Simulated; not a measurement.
## Run report: RbGdO₂, geometry relaxation

The run: geometry relaxation of RbGdO₂ (R-3m, 4 atoms in the cell). Method and program: DFT PBEsol, scalar-relativistic, plane waves, PAW, spin-polarised.

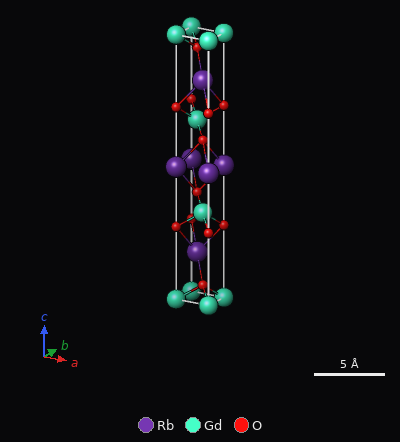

The starting structure (ball-and-stick view of the cell 3 times as large as that of the calculation, set on its symmetry axes, seen slightly off an axis). An atom can appear more than once, as a periodic image.

Input file:
```yaml
crystal:
  lattice:
    - [1.7590436749, 1.0155843392, 6.4538782339]
    - [-1.7590436749, 1.0155843392, 6.4538782339]
    - [0.0, -2.0311686784, 6.4538782339]
  atoms:
    - { symbol: Rb, position: [0.5, 0.5, 0.5] }
    - { symbol: Gd, position: [0.0, 0.0, 0.0], spin: 7.47 }
    - { symbol: O, position: [0.2738072392, 0.2738072392, 0.2738072392] }
    - { symbol: O, position: [0.7261927608, 0.7261927608, 0.7261927608] }
basis:
  ecutwfc: 420
  ecutrho_ratio: 4
kpoints:
  mp_grid: { grid: [12, 12, 12] }
hamiltonian:
  xc: pbesol
scf:
  occupations: { method: gaussian, width: 0.05 }
  lower_state_search: "off"
output:
  forces: true
  stress: true
  eigenvalues: true
  populations: true
magnetization:
  spin_polarized: true
relax:
  f_tol: 0.001
  max_steps: 40
checkpoint:
  read: start.run
  write: ck
  compress: false
  write_wavefunctions: false
  write_every: 100000
```

Hardware: 4 threads of Arm Neoverse V1, 24 GiB of memory available, shared host.

Run as:
```bash
dft run input.yaml --threads 4 --pin off --max-ram 8192MiB --backend cpu --events-out ev --progress --plain --runs-dir out
```

Log:
```
Warning: checkpoint.read: spin seed differs: saved bffcd8ec181f…, current f716c647c9cb…; the loaded state replaces the seed-built initial guess (but the starting_ns of a DFT+U solve that opens without the state's occupation matrices), so the run may converge into the producing seed's basin, or, where the symmetry group that follows from this deck's starting moments and starting_ns does not hold the saved magnetisation, lose that magnetisation at its first build. Where atoms have moved since the state was saved, this difference can also decide whether moments are moved with them. A self-consistent run of this deck without the state starts from its starting moments and, under a DFT+U term, its starting_ns
Warning: output.stress: scf.convergence.dr2_threshold = 1e-9 eV (the default of a walk held to its f_tol) is looser than the 4e-10 eV advised for a printed stress (1e-10 eV for each atom of the cell: 4). What an SCF threshold leaves in a stress goes as its square root, and in the free energy as the threshold itself, and one threshold admits the most on a small cell: of the crystals measured, under no hybrid functional and no lock of the moments, on runs that ended without the residual-converged pass, on stresses that held no estimate of that error, the worst erred by over 100 MPa in a component at 1e-7 eV an atom and by under 5 at 1e-10. Every solve of this run answers to scf.convergence.dr2_threshold, and the tensor of one is reported: a single SCF on the reported geometry and on this run's grids (its basis.xc_grid and basis.ecutrho_ratio typed), with scf.convergence.dr2_threshold at 4e-10 eV or tighter, prints it and tightens no other solve. Else set scf.convergence.dr2_threshold to 4e-10 eV or tighter. The threshold is an SCF's pass mark: one that does not reach it within its budget of iterations ends unconverged, or closes short of it on a stop that the run arms, and scf.convergence.dr2_threshold's page says what that costs each kind of run
basis.fft_grid_basis auto: the FFT boxes are laid along the combinations [[1, 0, -1], [0, 1, -1], [0, 0, 1]] of the cell's own vectors, 3.518, 3.518 and 6.766 Å long. The dense box has 24×24×48 points. Along the cell's own vectors, as sized, it would have 48×48×48, 4.00 times as many. Of the 12 symmetry operations that the crystal satisfies within crystal.symmetry.tolerance (time reversal apart; of a slab, those that keep its plane) the dense box along the cell's own vectors carries 12, and the one as laid loses 8 of those. basis.fft_grid_basis: typed keeps the cell's own vectors: state it where this run's energies or levels are differenced outside the engine with another run's, or held beside a run that keeps those vectors.
Gd: projections on atomic orbitals take those of the free atom [Kr 4d10] 4f7 5s2 5p6 5d1 6s2, of charge +0.00 (hamiltonian.pseudopotentials.projection_atoms); the dataset's partial waves leave at most 2.5e-4 of an orbital's norm unspanned inside its sphere
Engine: dft, aarch64-unknown-linux-gnu
Pseudopotentials: kind: paw
Pseudopotential: Rb, paw, valence charge 9, recommended cutoff 420 eV (normal), Rb.paw
Pseudopotential: Gd, paw, valence charge 18, recommended cutoff 420 eV (normal), Gd.paw
Pseudopotential: O, paw, valence charge 6, recommended cutoff 420 eV (normal), O.paw
Functional definition: PBEsol
  exchange = pbesol_x
  correlation = pbesol_c
Crystal: 4 atoms, lattice volume = 69.177 Å³
Basis set: ecut = 420 eV, 1329 PW (Γ), FFT grids on a1−a3, a2−a3, a3, exchange–correlation on 48×48×96 points (8 copies of the dense FFT grid, shifted against one another)
Bands: 28, of which v1, the nominal top of the filled ones, is band 20 counted from 1 (19 counted from 0)
Symmetry: 12 space group operations
Space group: R-3m (ITA 166), of the structure as read, at distance tolerance 4.1e-5 Å
Magnetic group: BNS 166.97 (UNI 1327), of the structure as read, at distance tolerance 4.1e-5 Å
k-points: 189 of 1728
Non-local potential: Rb, projectors of the file, l = 0: 3, l = 1: 2, l = 2: 2
Non-local potential: Gd, projectors of the file, l = 0: 3, l = 1: 2, l = 2: 2, l = 3: 3
Non-local potential: O, projectors of the file, l = 0: 2, l = 1: 2, l = 2: 1
PAW form: soft (Blöchl's): semilocal exchange-correlation on the pseudo side does not see the compensation charge
PAW frozen core: Rb, regenerated for the run's functional, and the local potential with it (the file was generated under x = pbe(κ = 0.804, μ = 0.2195149727645171), c = pbe(β = 0.06672455060314922))
PAW frozen core: Gd, regenerated for the run's functional, and the local potential with it (the file was generated under x = pbe(κ = 0.804, μ = 0.2195149727645171), c = pbe(β = 0.06672455060314922))
PAW frozen core: O, regenerated for the run's functional, and the local potential with it (the file was generated under x = pbe(κ = 0.804, μ = 0.2195149727645171), c = pbe(β = 0.06672455060314922))
PAW one-centre angular grid: Rb, 110 points (default); XC on 64 Gauss nodes
PAW one-centre angular grid: Gd, 590 points (default); XC on 64 Gauss nodes
PAW one-centre angular grid: O, 110 points (default); XC on 64 Gauss nodes
Initial density: read from a saved state, or passed on in memory by an earlier SCF of this step, an earlier step, the calling program or the single point that the run made first
Starting moments: Σ|m| = 7.47 μB on 1 of 4 sites; this step starts from the density that it was given
Initial wavefunctions: pseudopotential atomic-orbital guess
Functional: x = pbesol(κ = 0.804, μ = 0.12345679012345678), c = pbesol(β = 0.046)
iter 1 solved again at ethr=4.04e-7 eV; its pass at ethr=3.10e-3 eV (dr2=1.57e-4 eV) is discarded
SCF iter   1: F=—  HF=-13572.354861 eV  |F-HF|=—  |Δ(HF+E_count)|=         —  Δρ=6.18e-7 (↑5.77e-7 ↓6.18e-7)  dr2=3.08e-10  dr2_m=1.04e-10  M=7.000 μB ∫|m|=7.011 μB  β_m=0.30  ethr=4.04e-7  ⟨swp⟩=3.5  Hψ=79339  notcnv=0
eigensolver tolerance schedule: the retry pair's looser diagonalisation over-reported the residual by 510765.83 of it (diagonalisation noise at an unbounded share of the residual, at the tolerance the schedule requests for it); recorded, not acted on — ethr = c·dr2/N_el stays at c = 1.0e-1
preconditioner: auto → Resta (q_TF=auto, 2.480 Å⁻¹)  ε∞=5.0  [insulator: Δε(μ)=2.832 eV  Ē_g=13.598 eV  σ=0.050 eV  W_gap=1.00  n_scr=22 (ndim 8)  ℏωp=27.2 eV  f_vac=0.023  D(μ)=0.00/eV (n_scr^D=0)  ε∞_Penn≈5.0]
spin=Collinear: Resta preconditioning applied to the charge; magnetization (m = ρ↑ − ρ↓) channel mixes plain (no charge-response kernel on spin).
SCF iter   2: F=—  HF=-13572.354863 eV  |F-HF|=—  |Δ(HF+E_count)|=   1.57e-6  Δρ=1.69e-7 (↑1.63e-7 ↓1.69e-7)  dr2=4.80e-11  dr2_m=2.46e-12  M=7.000 μB ∫|m|=7.011 μB  β_m=0.27  ethr=1.00e-12  ⟨swp⟩=8.0  Hψ=52057  notcnv=0
SCF iter   3: F=-13572.354863 eV  HF=-13572.354863 eV  |F-HF|=1.82e-12  |Δ(HF+E_count)|=  3.64e-12  Δρ=1.30e-7 (↑1.30e-7 ↓1.29e-7)  dr2=2.81e-11  dr2_m=1.39e-12  M=7.000 μB ∫|m|=7.011 μB  ethr=1.00e-12  ⟨swp⟩=1.0  Hψ=22680  notcnv=0
SCF 1 converged in 3 iterations: F = -13572.354863 eV  dr2 = 2.81e-11
  greatest PAW one-centre occupation: 0.999 electrons in one spin orbital (limit 2), on the Gd atom at site 1 (counted from 0), in its partial waves of l = 0
relax step   1: F+E_penalty+E_count = -13572.35486275 eV  Δ(F+E_penalty+E_count) = +0.000e0 eV  max|allowed force component| = 9.886e-4 eV/Å  Δτ_max = 0.0000 Å  (3 SCF iters, dr2 threshold 1.00e-7 eV, accepted)
Initial density: handed on by an earlier stage of this run
Initial wavefunctions: those handed on with the density
iter 1 solved again at ethr=1.00e-12 eV; its pass at ethr=3.10e-3 eV (dr2=2.82e-11 eV) is discarded
SCF iter   1: F=—  HF=-13572.354863 eV  |F-HF|=—  |Δ(HF+E_count)|=         —  Δρ=1.30e-7 (↑1.30e-7 ↓1.29e-7)  dr2=2.81e-11  dr2_m=1.39e-12  M=7.000 μB ∫|m|=7.011 μB  β_m=0.30  ethr=1.00e-12  ⟨swp⟩=2.1  Hψ=33279  notcnv=0
spin=Collinear: Resta preconditioning applied to the charge; magnetization (m = ρ↑ − ρ↓) channel mixes plain (no charge-response kernel on spin).
SCF iter   2: F=-13572.354863 eV  HF=-13572.354863 eV  |F-HF|=5.46e-12  |Δ(HF+E_count)|=  3.64e-12  Δρ=9.73e-8 (↑9.73e-8 ↓9.30e-8)  dr2=1.56e-11  dr2_m=6.87e-13  M=7.000 μB ∫|m|=7.011 μB  ethr=1.00e-12  ⟨swp⟩=2.3  Hψ=19602  notcnv=0
SCF 2 converged in 2 iterations: F = -13572.354863 eV  dr2 = 1.56e-11
relax step   2: F+E_penalty+E_count = -13572.35486275 eV  Δ(F+E_penalty+E_count) = -7.276e-12 eV  max|allowed force component| = 9.885e-4 eV/Å  Δτ_max = 0.0000 Å  (2 SCF iters, accepted)
```

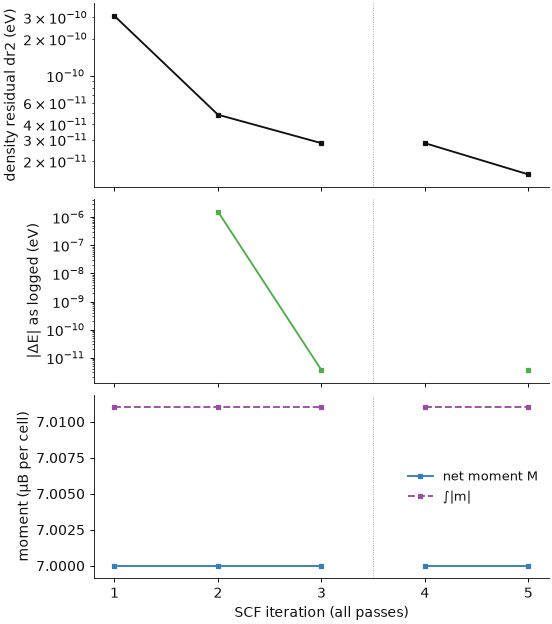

Convergence of the self-consistent field: density residual dr2, size of the energy change and magnetic moment against the SCF iteration. The dotted lines part the SCF passes of the relaxation: geometry steps, rejected trials and re-solves on a re-selected basis. The passes take 3 and 2 iterations. The net moment stays at 7.0 μB per cell.

```
SCF converged after 2 iterations
Magnetization: 7.0000 μB (23.0000 up, 16.0000 down)
Absolute magnetization: 7.0110 μB (∫|ρ↑−ρ↓|, with the PAW one-centre terms)
Spin contamination: 0.0077 ħ² per cell (⟨S²⟩ above its minimum at these occupations)
Per-site moments (μB) at R_I (Å): [(0.002698088462622842, 1.1975899132088152), (6.79355207930172, 0.9633402356468002), (0.004456995989787461, 0.9633402356468006), (0.004456995989787356, 0.9633402356468002)]
Free energy (F): -13572.354863 eV
Harris-Foulkes:  -13572.354863 eV  (|F-HF|=5.46e-12)
Internal energy: -13572.354863 eV  (E = F + TS)
E sigma→0 (E₀):  -13572.354863 eV
Fermi energy:    10.757627 eV
--- Per-component energies (eV) ---
  E_band       = -37.769672
  E_kinetic    = 949.384239
  E_local      = -3734.636997  (includes V_loc(G=0)·N_el)
  E_nonlocal   = 562.830169
  E_hartree    = 1489.934655
  E_xc         = -510.281770
  E_vxc        = -580.513912  (∫ρ·V_xc dr)
  E_paw        = -9220.298020  (= ΣΔE_a)
  E_vpaw       = -214.707266  (= ΣTr[D̂ρ^β])
  E_aug_tail   = 0.004792  (compensation charges beyond the density's cutoff)
  E_ewald      = -3110.147349
  E_core_change = 0.855417  (= ΣΔE_core)
  E_smearing   = -0.000000  (= −TS)
  E_closure    = 0.000000  (closes the sum)
  Σ components = -13572.354863   (vs F -13572.354863, Δ=0.00e0)
--- Forces (eV/Å), atoms counted from 1 ---
  atom   1  Rb    -0.00000000     0.00000000     0.00000000
  atom   2  Gd    -0.00000000     0.00000000     0.00000000
  atom   3  O      0.00000000    -0.00000000     0.00098854
  atom   4  O     -0.00000000     0.00000000    -0.00098854
  max |Σ_I F_I| component: 1.71e-29 eV/Å
--- Stress (GPa, compression-positive) ---
       -0.008194       0.000000      -0.000000
        0.000000      -0.008194      -0.000000
       -0.000000      -0.000000      -0.009108
  P = ⅓ Tr σ = -0.0085 GPa (-0.085 kbar)
--- Band table (eV; the first three rows and the last of 378) ---
  k-point 0 ↑: bands = ["-33.0505", "-16.7237", "-11.1636", "-10.1787", "-10.1787", "-6.7008", "-5.6075", "-0.6085", "-0.1050", "-0.1050", "6.2183", "6.8012", "6.8012", "7.0439", "7.0439", "7.1070", "7.4618", "7.5483", "7.5483", "7.6762", "9.2170", "9.3420", "9.3420", "12.5173", "14.2449", "14.6317", "14.6317", "15.8999"]
  k-point 1 ↑: bands = ["-33.0457", "-16.7086", "-11.1338", "-10.3011", "-10.1926", "-6.5846", "-5.6592", "-0.6079", "-0.2278", "-0.1315", "6.3167", "6.8308", "6.8482", "7.0209", "7.0567", "7.1134", "7.4714", "7.5479", "7.5619", "7.6929", "9.1107", "9.1900", "9.2722", "12.8106", "14.3616", "14.5889", "14.7915", "15.8809"]
  k-point 2 ↑: bands = ["-33.0327", "-16.6668", "-11.0533", "-10.5959", "-10.2305", "-6.3182", "-5.7904", "-0.6031", "-0.5377", "-0.2027", "6.4961", "6.8648", "6.9054", "7.0658", "7.0907", "7.1532", "7.4994", "7.5445", "7.6127", "7.7388", "8.6597", "9.1053", "9.1282", "13.4499", "14.1347", "15.0043", "15.2190", "15.8521"]
  k-point 188 ↓: bands = ["-30.0575", "-16.7234", "-9.4635", "-7.9543", "-7.9543", "-6.7477", "-4.9654", "-0.6308", "-0.1028", "-0.1028", "6.8475", "6.9952", "6.9952", "7.6606", "8.4248", "8.4248", "12.3778", "12.7085", "12.7085", "12.9248", "12.9663", "13.1458", "13.1458", "13.6413", "14.8487", "15.6542", "15.6542", "16.1685"]
--- Relaxed structure (2 steps of the walk, 2 accepted, 0 SCFs on fresh bases) ---
  F+E_penalty+E_count = -13572.35486275 eV   max|allowed force component| = 9.885e-4 eV/Å
  atoms:
    - { symbol: Rb, position: [0.5, 0.5, 0.49999999999999994] }
    - { symbol: Gd, position: [0.0, 0.0, 0.0] }
    - { symbol: O, position: [0.2738072392, 0.2738072392, 0.27380723919999994] }
    - { symbol: O, position: [0.7261927608, 0.7261927608, 0.7261927607999998] }
--- Löwdin populations: 4 sites ---
  site symbol       q [e]    m [muB]
     0     Rb      8.1413     0.0019
     1     Gd     17.1564     6.9526
     2      O      6.7667     0.0190
     3      O      6.7667     0.0190
  spilling = 0.004332 (of n_electrons = 39.000000)
```

File populations.tsv:
```
# site	symbol	l	j	q_up	q_dn
# orbitals = lowdin
# n_electrons = 39.000000
# spilling = 0.004332
# projection_atom_Gd: [Kr 4d10] 4f7 5s2 5p6 5d1 6s2
0	Rb	0_4S	-	0.954260	0.953789
0	Rb	0_5S	-	0.148954	0.148090
0	Rb	1_4P	-	2.968386	2.967776
1	Gd	0_5S	-	0.974827	0.976192
1	Gd	0_6S	-	0.185171	0.175391
1	Gd	1_5P	-	2.986650	2.979783
1	Gd	2_5D	-	0.914983	0.826508
1	Gd	3_4F	-	6.992867	0.144060
2	O	0_2S	-	0.870078	0.868876
2	O	1_2P	-	2.522782	2.504942
3	O	0_2S	-	0.870078	0.868876
3	O	1_2P	-	2.522782	2.504942
```

Trajectory as extended XYZ (Å, eV, eV/Å), 2 frames, from step=1 to step=2:
```
4
Lattice="1.7590 1.0156 6.4539 -1.7590 1.0156 6.4539 0.0000 -2.0312 6.4539" Properties=species:S:1:pos:R:3:forces:R:3 step=1 energy=-13572.35486
Rb    0.0000    0.0000    9.6808    0.0000   0.0000   0.0000
Gd    0.0000    0.0000    0.0000    0.0000   0.0000   0.0000
O     0.0000    0.0000    5.3014    0.0000   0.0000   0.0010
O     0.0000    0.0000   14.0603    0.0000   0.0000  -0.0010
4
Lattice="1.7590 1.0156 6.4539 -1.7590 1.0156 6.4539 0.0000 -2.0312 6.4539" Properties=species:S:1:pos:R:3:forces:R:3 step=2 energy=-13572.35486
Rb    0.0000    0.0000    9.6808    0.0000   0.0000   0.0000
Gd    0.0000    0.0000    0.0000    0.0000   0.0000   0.0000
O     0.0000    0.0000    5.3014    0.0000   0.0000   0.0010
O     0.0000    0.0000   14.0603    0.0000   0.0000  -0.0010
```

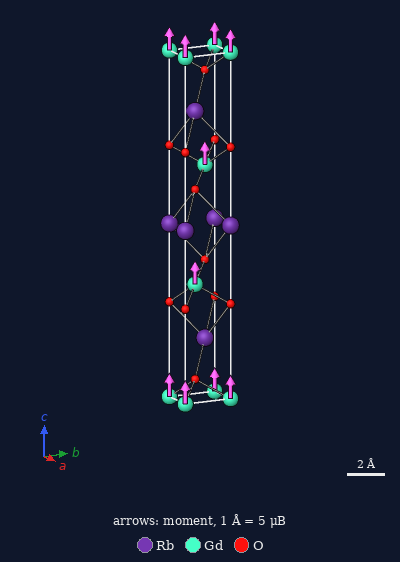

Magnetic moments of the sites as pink arrows (ball-and-stick view of the cell 3 times as large as that of the calculation, set on its symmetry axes, seen slightly off an axis); small moments hardly show. The run is collinear, so the axis drawn is arbitrary. Site moments: Gd2 (6.79 μB). They are counted near the atoms and needn't add up to the moment of the cell. Atoms are counted from 1 in the order of the input.

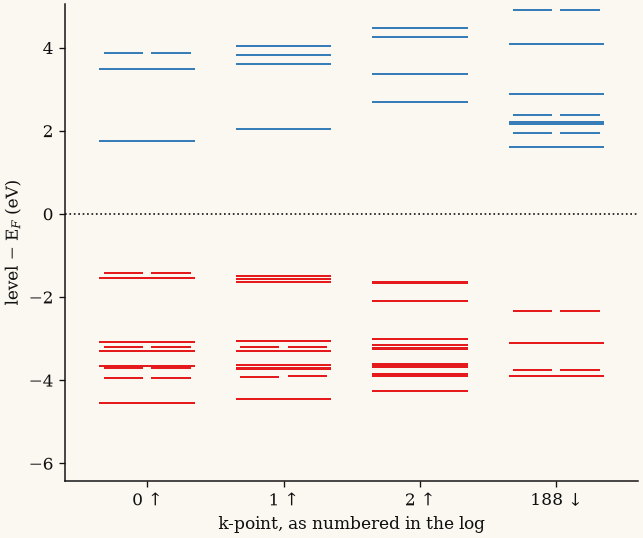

Kohn–Sham levels near the Fermi level (dotted) at the few k-points that the log prints; levels within 0.02 eV of each other stand side by side. Among these points the highest filled and lowest empty levels are 3.04 eV apart; the gap on the full mesh, 2.83 eV, has an edge at a point that isn't printed.

Key numbers:

- outcome: converged
- space group (tolerance 0.01 Å): R-3m (166)
- electrons treated: 39
- free energy: −13572.3549 eV
- Fermi energy: 10.758 eV
- gap on the k-point mesh: 2.83 eV
- net moment of the cell: 7.00 μB
- integrated absolute moment: 7.01 μB
- pressure: −0.01 GPa
- final volume: 69.18 Å³
- largest force (length of the vector) at the end: 0.001 eV/Å
- final cell: a = 6.766 Å, b = 6.766 Å, c = 6.766 Å, α = 30.14°, β = 30.14°, γ = 30.14°
- wall time: 16 s (CPU time 60 s)
- peak memory: 0.78 GiB

Notes:

The program warns: the SCF threshold is looser than advised for the printed stress. Semilocal DFT without U tends to delocalise the f electrons of such compounds and to underestimate the gap.
